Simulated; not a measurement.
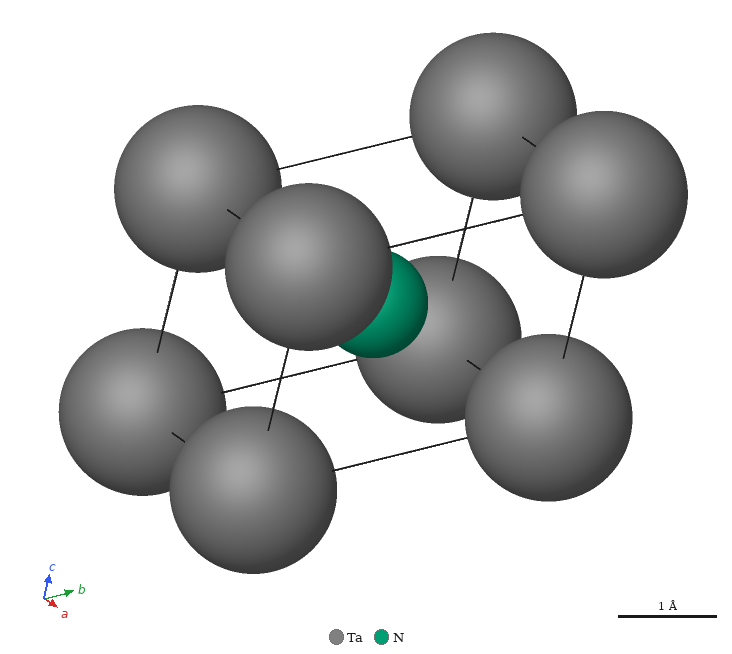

The figure gives a spheres-only picture of the atoms, viewed slightly off an axis. The edges of the simulation cell are marked.

```xyz
2
Lattice="0.0000 2.2772 2.2772 2.2772 0.0000 2.2772 2.2772 2.2772 0.0000" Properties=species:S:1:pos:R:3 pbc="T T T"
Ta    0.0000    0.0000    0.0000
N     2.2772    2.2772    2.2772
```

The calculation used DFT, PAW plane waves, PBE0, with E_cut = 420 eV, a 4×4×4 k-point grid, Fermi-Dirac smearing of 0.068 eV, no spin polarisation. The pressure of the cell is -32 GPa.

Q: How are the electrons shared out in a Bader analysis?

A: Ta +1.94 e; N -1.94 e.

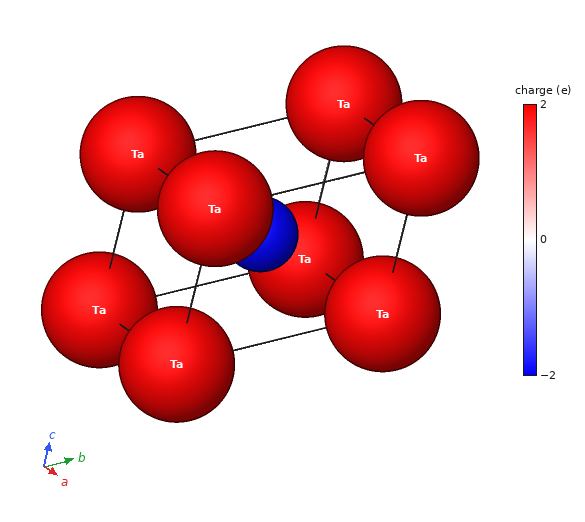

The atoms coloured by those charges.

About the cell: it is a generated cell, made by putting these elements into a known structure type (the compound may or may not exist in this form), and it is unrelaxed. A calculation with the program used it as input.

At this level of theory the cell isn't at rest (stretched, at -32 GPa), so its distances can differ from those at equilibrium, the more so the softer the solid.

The run behind this (2 atoms in its input) took 10 s of wall time on 2 threads (processor not recorded). The program was a development build.
